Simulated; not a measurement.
# Work function of Ir(100) under O

PBEsol in the unnamed code; the work function is that of the covered face.

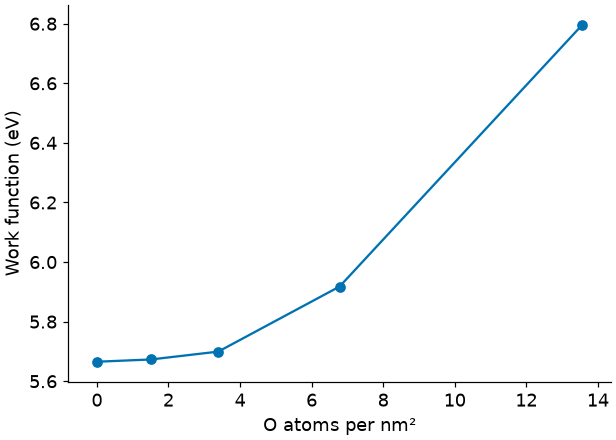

The clean face has 5.67 eV. With O the work function rises to 6.80 eV at 13.6 per nm², the densest layer that was run. O was placed in hollows in every run. Whether layers this dense form on the real surface, or with other sites, isn't tested.

| O per nm² | work function (eV) |
| --- | --- |
| 0.00 | 5.67 |
| 1.51 | 5.67 |
| 3.39 | 5.70 |
| 6.78 | 5.92 |
| 13.56 | 6.80 |

Unless a measurement is named, the values are calculated.

Wall times in the study that this comes from, which may hold more runs than are used here (unnamed code, PBEsol, cutoff 420 eV), all on 4 threads of Intel Xeon Platinum 8375C at 2.90GHz (Ice Lake), shared host:

| run | formula | atoms | k-mesh | wall time |
| --- | --- | --- | --- | --- |
| relaxation of atoms | Ir | 4 | 11×11×1 | 11 s |
| relaxation of atoms | Ir36O | 37 | 4×4×1 | 8 min |
| relaxation of atoms and DOS | Ir16O | 17 | 6×6×1 | 2.5 min |
| relaxation of atoms and DOS | Ir8O | 18 | 6×6×1 | 3.2 min |
| relaxation of atoms | Ir4O | 5 | 11×11×1 | 29 s |
